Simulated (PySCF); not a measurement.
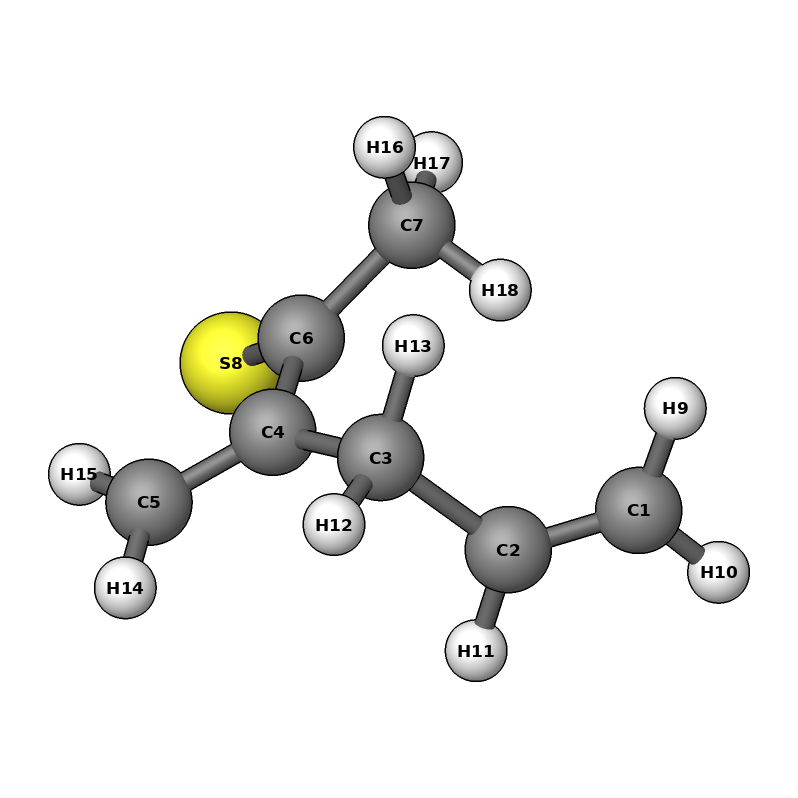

Geometry: a frame of a GFN2-xTB molecular-dynamics simulation, not a minimum. Method: GIAO PBE0/pcSseg-1 NMR shielding, non-relativistic, gas phase (PySCF 2.14.0). Principal shieldings σ11 ≤ σ22 ≤ σ33, span Ω = σ33 − σ11, skew κ = 3(σiso − σ22)/Ω.

Give the shielding tensors of the S atoms.

```json
{"atom": "S8", "σ11": "−1818.1", "σ22": "−314.2", "σ33": "594.5", "σiso": "−512.6", "Ω": "2412.7", "κ": "−0.25"}
```

Shieldings and span in ppm.

Run time: the PBE0/pcSseg-1 NMR shielding run behind this (18 atoms in its input) took 28 s of wall time on one thread of Arm Neoverse V1, with a peak memory of 0.94 GiB. The host was shared with other jobs.
